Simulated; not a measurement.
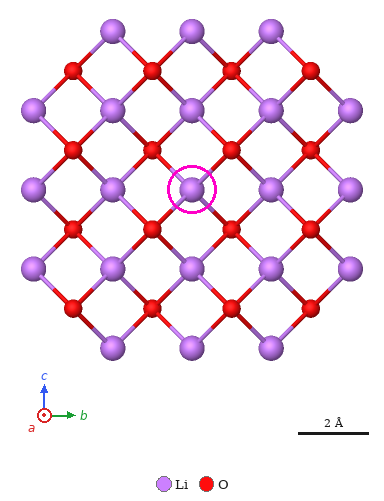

Perfect Li$_{2}$O. A ball-and-stick model of the atoms within 5.4 Å of one point, in a slice 4.2 Å thick across the line of sight, seen along the a axis.

The calculation used DFT, PBEsol, PAW, plane waves. Set-up: plane-wave cutoff 420 eV; k-point mesh 1 × 1 × 1; mesh shifted by (0.25, 0.25, 0.25); collinear spin. Fermi-Dirac smearing of 0.01 eV. A uniform background neutralises the charged cell. The axes drawn are those of the host's conventional cell.

A lithium atom is replaced by yttrium at the ringed place, in charge state −1. The supercell has 96 sites, and the atoms are relaxed at the host's cell.

Q: How do the neighbours respond?

A: In the host the Li atom has 4 O at 1.98 Å, 6 Li at 2.29 Å; the Y atom ends with 4 O at 2.08 to 2.30 Å. Of the host's atoms, a lithium atom moves furthest from its site, by 0.56 Å. The Y atom itself moves 0.33 Å from where it was put. The cell's net moment is 3.00 μB.

The relaxed defect, seen from the same direction:

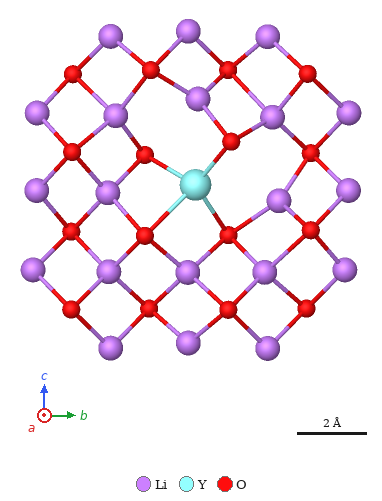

Limits of the set-up: the cell is charged, on a uniform background, and energies carry no finite-size correction.

Run time: the PBEsol relaxation behind this (96 atoms in its input) took 17 s of wall time on one NVIDIA GB200 GPU, with 8 threads of Arm Neoverse V2. Command: `dft run in.yaml --threads 8 --pin off --max-ram 118750MiB --runs-dir r --events-out ev --progress --plain --backend cuda --devices 0, --max-vram 170GiB`. The machine was shared with other jobs. The program was a development build.
